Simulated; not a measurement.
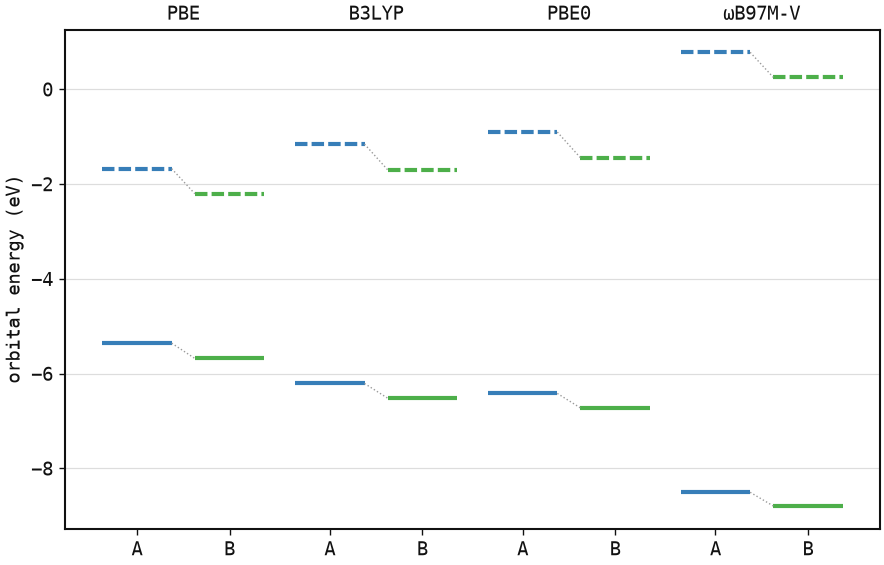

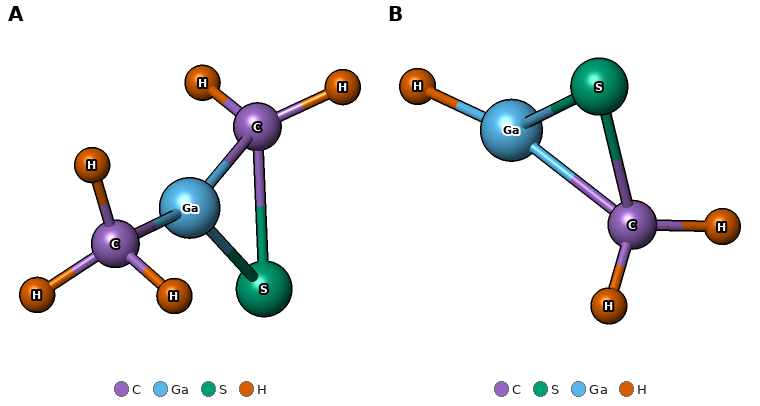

One change: A, C₂H₅GaS (SMILES [CH3][Ga]1[CH2][S]1), becomes B, CH₃GaS (SMILES [CH2]1[S][GaH]1). CH₃ on Ga is replaced by H. HOMO (solid) and LUMO (dashed) computed in def2-TZVPP at PBE0-D4/def2-TZVP geometries, both minima by their frequencies, gas phase. Empty levels above zero depend strongly on the basis.

Question: What does the change do to HOMO and LUMO?

Answer: PBE: the HOMO falls by 0.32 eV, the LUMO falls by 0.53 eV, and the separation goes from 3.68 to 3.48 eV. B3LYP: the HOMO falls by 0.31 eV, the LUMO falls by 0.54 eV, and the separation goes from 5.05 to 4.82 eV. PBE0: the HOMO falls by 0.31 eV, the LUMO falls by 0.54 eV, and the separation goes from 5.52 to 5.28 eV. ωB97M-V: the HOMO falls by 0.29 eV, the LUMO falls by 0.53 eV, and the separation goes from 9.29 to 9.05 eV.

Question: Do the functionals agree on the effect?

Answer: They agree on the direction for both levels; the HOMO shift lies between −0.32 and −0.29 eV and the LUMO shift between −0.54 and −0.53 eV, while the separations themselves differ by up to 5.6 eV between functionals.
